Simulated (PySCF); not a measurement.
# C3H2N2 (malononitrile): CCSD(T)/cc-pVDZ

What is the energy change on altering one bond length of C3H2N2 (malononitrile) at CCSD(T)/cc-pVDZ? The job is set up through a Python script.

Program for the calculation: PySCF 2.14.0.

1 further run of the same task is left out (set aside as unsound or not needed).

## 1. The structure to begin with

C3H2N2 has 7 atoms, charge 0, and is taken as a singlet. SMILES: `N#CCC#N`. The shape is that of a GFN2-xTB optimisation.

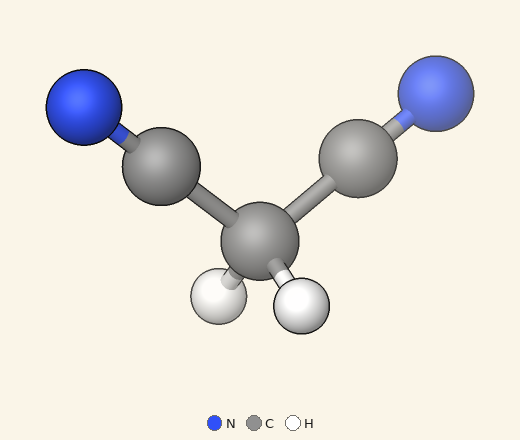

Viewed from a chosen angle; nitrogen blue, carbon grey, hydrogen white.

## 2. A single-point energy at CCSD(T)/cc-pVDZ

job.py

```python
from pyscf import gto, cc

molecule = gto.Mole()
molecule.atom = '''
N     -0.543100    -2.201470     0.601780
C     -0.382360    -1.080850     0.460540
C     -0.174340     0.341150     0.289800
C      0.632360     0.585650    -0.886820
N      1.271200     0.775510    -1.812860
H      0.339450     0.740330     1.171430
H     -1.143210     0.839670     0.176120
'''
molecule.basis = 'cc-pvdz'
molecule.verbose = 3
molecule.max_memory = 1860
molecule.charge = 0
molecule.build()

hf = molecule.RHF()
hf.conv_tol = 1e-10
hf.kernel()
if not hf.converged:
    hf = hf.newton().run(hf.mo_coeff, hf.mo_occ)

mycc = cc.CCSD(hf, frozen=5)
mycc.kernel()
e_t = mycc.ccsd_t()
e_tot = mycc.e_tot + e_t
print('E(%s) = %.9f' % ('CCSD(T)', e_tot))
```

On the command line:

```bash
$ OMP_NUM_THREADS=1 python job.py
```

Output:

```text
converged SCF energy = -223.660886163837
E(CCSD) = -224.3640972599981  E_corr = -0.7032110961614564
CCSD(T) correction = -0.0289711482446702
E(CCSD(T)) = -224.393068408
```

Wall time 22 s (1 thread of Arm Neoverse V2, shared host); peak memory 0.37 GiB.

## 3. The distorted shape

run.py

```python
from pyscf import gto, scf, cc

molecule = gto.Mole()
molecule.atom = '''
N   -0.946446  -2.323719   1.190085
C   -0.785706  -1.203099   1.048845
C   -0.577686   0.218901   0.878105
C    0.632360   0.585650  -0.886820
N    1.271200   0.775510  -1.812860
H   -0.063896   0.618081   1.759735
H   -1.546556   0.717421   0.764425
'''
molecule.verbose = 4
molecule.basis = 'cc-pvdz'
molecule.charge = 0
molecule.max_memory = 1860
molecule.build()

calc0 = scf.RHF(molecule)
calc0.conv_tol = 1e-10
calc0.kernel()
if not calc0.converged:
    calc0 = calc0.newton().run(calc0.mo_coeff, calc0.mo_occ)

mycc = cc.CCSD(calc0, frozen=5)
mycc.kernel()
e_t = mycc.ccsd_t()
etot = mycc.e_tot + e_t
print(f'total energy: {etot:.8f} hartree')
```

On the command line:

```bash
$ OMP_NUM_THREADS=1 python run.py
```

Output:

```text
PySCF version 2.14.0

[INPUT] num. atoms = 7
[INPUT] num. electrons = 34
[INPUT] charge = 0
[INPUT] spin (= nelec alpha-beta = 2S) = 0
[INPUT] symmetry False subgroup None
[INPUT] Mole.unit = angstrom
[INPUT] Symbol           X                Y                Z      unit          X                Y                Z       unit  Magmom
[INPUT]  1 N     -0.946446000000  -2.323719000000   1.190085000000 AA   -1.788523731690  -4.391192500448   2.248934714953 Bohr   0.0
[INPUT]  2 C     -0.785706000000  -1.203099000000   1.048845000000 AA   -1.484769154428  -2.273527610738   1.982029797119 Bohr   0.0
[INPUT]  3 C     -0.577686000000   0.218901000000   0.878105000000 AA   -1.091668325995   0.413662938393   1.659377958611 Bohr   0.0
[INPUT]  4 C      0.632360000000   0.585650000000  -0.886820000000 AA    1.194987212130   1.106718104852  -1.675846921787 Bohr   0.0
[INPUT]  5 N      1.271200000000   0.775510000000  -1.812860000000 AA    2.402219849547   1.465501506861  -3.425808902179 Bohr   0.0
[INPUT]  6 H     -0.063896000000   0.618081000000   1.759735000000 AA   -0.120745940455   1.168003812797   3.325417201811 Bohr   0.0
[INPUT]  7 H     -1.546556000000   0.717421000000   0.764425000000 AA   -2.922567276303   1.355729206012   1.444553892771 Bohr   0.0

nuclear repulsion = 114.86153107346
number of shells = 31
number of NR pGTOs = 144
number of NR cGTOs = 80
basis = cc-pvdz
ecp = {}

******** <class 'pyscf.scf.hf.RHF'> ********
method = RHF
initial guess = minao
damping factor = 0
level_shift factor = 0
DIIS = <class 'pyscf.scf.diis.CDIIS'>
diis_start_cycle = 1
diis_space = 8
diis_damp = 0
SCF conv_tol = 1e-10
SCF conv_tol_grad = None
SCF max_cycles = 50
direct_scf = True
direct_scf_tol = 1e-13
Set gradient conv threshold to 1e-05
Initial guess from minao.
init E= -223.979226116201
  HOMO = -0.33449139408311  LUMO = -0.0633089204015911  gap/eV = 7.37925
cycle= 1 E= -223.364983979584  delta_E= 0.614  |g|= 0.748  |ddm|= 2.69
  HOMO = -0.460725126551592  LUMO = -0.131122806360636  gap/eV = 8.96894
cycle= 2 E= -223.41963841018  delta_E= -0.0547  |g|= 0.73  |ddm|= 1.05
  HOMO = -0.487377315410217  LUMO = -0.025527519633719  gap/eV = 12.56757
cycle= 3 E= -223.541574651692  delta_E= -0.122  |g|= 0.0839  |ddm|= 0.531
  HOMO = -0.477021370091201  LUMO = 0.00480007079488853  gap/eV = 13.11103
cycle= 4 E= -223.545647025293  delta_E= -0.00407  |g|= 0.0336  |ddm|= 0.13
  HOMO = -0.478282591144315  LUMO = 0.00306522384792096  gap/eV = 13.09814
cycle= 5 E= -223.54623260251  delta_E= -0.000586  |g|= 0.0121  |ddm|= 0.0528
  HOMO = -0.478794977089695  LUMO = 0.00289828880558485  gap/eV = 13.10754
cycle= 6 E= -223.546307407434  delta_E= -7.48e-05  |g|= 0.00645  |ddm|= 0.0185
  HOMO = -0.478393462173784  LUMO = 0.00337587537889927  gap/eV = 13.10961
cycle= 7 E= -223.54632195851  delta_E= -1.46e-05  |g|= 0.00165  |ddm|= 0.00778
  HOMO = -0.477936878278789  LUMO = 0.00335800759605931  gap/eV = 13.09670
cycle= 8 E= -223.546323034122  delta_E= -1.08e-06  |g|= 0.000455  |ddm|= 0.00236
  HOMO = -0.477986989622291  LUMO = 0.00335804425986908  gap/eV = 13.09807
cycle= 9 E= -223.546323155727  delta_E= -1.22e-07  |g|= 0.000141  |ddm|= 0.000889
  HOMO = -0.477936095217442  LUMO = 0.00335751344178403  gap/eV = 13.09667
cycle= 10 E= -223.546323174923  delta_E= -1.92e-08  |g|= 6.05e-05  |ddm|= 0.000316
  HOMO = -0.477930573827597  LUMO = 0.00335406829154472  gap/eV = 13.09642
cycle= 11 E= -223.54632318081  delta_E= -5.89e-09  |g|= 2.84e-05  |ddm|= 0.000168
  HOMO = -0.477923959325062  LUMO = 0.00335559676775166  gap/eV = 13.09628
cycle= 12 E= -223.546323182182  delta_E= -1.37e-09  |g|= 9.75e-06  |ddm|= 9.42e-05
  HOMO = -0.477925552689903  LUMO = 0.00335598561483064  gap/eV = 13.09634
cycle= 13 E= -223.546323182289  delta_E= -1.07e-10  |g|= 3.35e-06  |ddm|= 2.67e-05
  HOMO = -0.477925914111062  LUMO = 0.00335613433890236  gap/eV = 13.09635
cycle= 14 E= -223.546323182297  delta_E= -8.64e-12  |g|= 1.54e-06  |ddm|= 6.38e-06
  HOMO = -0.477926174158043  LUMO = 0.00335597988594172  gap/eV = 13.09635
Extra cycle  E= -223.546323182299  delta_E= -1.02e-12  |g|= 1.14e-06  |ddm|= 2.15e-06
converged SCF energy = -223.546323182299

******** <class 'pyscf.cc.ccsd.CCSD'> ********
CC2 = 0
CCSD nocc = 12, nmo = 75
frozen orbitals 5
max_cycle = 50
direct = 0
conv_tol = 1e-07
conv_tol_normt = 1e-05
diis_space = 6
diis_start_cycle = 0
diis_start_energy_diff = 1e+09
Init t2, MP2 energy = -224.2380696122  E_corr(MP2) -0.691746429901953
Init E_corr(CCSD) = -0.691746429902402
cycle = 1  E_corr(CCSD) = -0.682428933181691  dE = 0.00931749672  norm(t1,t2) = 0.0877214
cycle = 2  E_corr(CCSD) = -0.710912905537067  dE = -0.0284839724  norm(t1,t2) = 0.03647
cycle = 3  E_corr(CCSD) = -0.711580617265832  dE = -0.000667711729  norm(t1,t2) = 0.0213756
cycle = 4  E_corr(CCSD) = -0.716849444004441  dE = -0.00526882674  norm(t1,t2) = 0.0110413
cycle = 5  E_corr(CCSD) = -0.718062899485249  dE = -0.00121345548  norm(t1,t2) = 0.00412332
cycle = 6  E_corr(CCSD) = -0.717704032856459  dE = 0.000358866629  norm(t1,t2) = 0.00163393
cycle = 7  E_corr(CCSD) = -0.7175615333647  dE = 0.000142499492  norm(t1,t2) = 0.000730774
cycle = 8  E_corr(CCSD) = -0.717601354998971  dE = -3.98216343e-05  norm(t1,t2) = 0.000367205
cycle = 9  E_corr(CCSD) = -0.717586697062547  dE = 1.46579364e-05  norm(t1,t2) = 0.000189679
cycle = 10  E_corr(CCSD) = -0.717591639955511  dE = -4.94289296e-06  norm(t1,t2) = 5.66074e-05
cycle = 11  E_corr(CCSD) = -0.717593108655995  dE = -1.46870048e-06  norm(t1,t2) = 2.98354e-05
cycle = 12  E_corr(CCSD) = -0.717591970541666  dE = 1.13811433e-06  norm(t1,t2) = 1.12933e-05
cycle = 13  E_corr(CCSD) = -0.717592322833787  dE = -3.52292121e-07  norm(t1,t2) = 5.92328e-06
cycle = 14  E_corr(CCSD) = -0.717592615351571  dE = -2.92517784e-07  norm(t1,t2) = 1.93122e-06
cycle = 15  E_corr(CCSD) = -0.717592574111922  dE = 4.12396488e-08  norm(t1,t2) = 6.03697e-07
CCSD converged
E(CCSD) = -224.2639157564105  E_corr = -0.717592574111922
CCSD(T) correction = -0.0338665300499043
total energy: -224.29778229 hartree
```

Run time: 29 s. Hardware: 1 thread of Arm Neoverse V2, shared host; peak memory 0.36 GiB.

## 4. Outcome

Level: CCSD(T)/cc-pVDZ, 5 core orbitals frozen.

| quantity | value |
| --- | --- |
| first shape: total energy | -224.39307 Eh |
| first shape: dipole moment (Hartree–Fock density) | 4.11 D |
| first shape: HOMO energy (Hartree–Fock orbitals) | -13.14 eV |
| first shape: LUMO energy (Hartree–Fock orbitals) | 3.64 eV |
| first shape: HOMO–LUMO gap (Hartree–Fock orbitals) | 16.78 eV |
| first shape: correlation energy (5 core orbitals frozen) | -732.2 mEh |
| first shape: (T) correction | -28.97 mEh |
| first shape: T1 diagnostic | 0.013 |
| distorted shape: total energy | -224.29778 Eh |
| distorted shape: dipole moment (Hartree–Fock density) | 5.29 D |
| distorted shape: HOMO energy (Hartree–Fock orbitals) | -13.01 eV |
| distorted shape: LUMO energy (Hartree–Fock orbitals) | 0.09 eV |
| distorted shape: HOMO–LUMO gap (Hartree–Fock orbitals) | 13.10 eV |
| distorted shape: correlation energy (5 core orbitals frozen) | -751.5 mEh |
| distorted shape: (T) correction | -33.87 mEh |
| distorted shape: T1 diagnostic | 0.021 |
| energy change with the C3–C4 bond stretched from 1.447 to 2.171 Å | 2.593 eV |

What this shows: With the C3–C4 bond stretched from 1.447 to 2.171 Å the energy rises by 2.59 eV (250 kJ/mol). The first shape isn't relaxed at this level, so the change isn't measured from a minimum. Mulliken charges (first shape) of the mean-field density run from -0.13 on N1 to +0.14 on H6. The triples (first shape) make up 4.0 % of the correlation energy. The T1 diagnostic (distorted shape) of 0.021 is above the customary mark for such species, so a single reference may not serve. Mulliken charges (distorted shape) of the mean-field density run from -0.15 on N5 to +0.16 on H6. The triples (distorted shape) make up 4.5 % of the correlation energy.
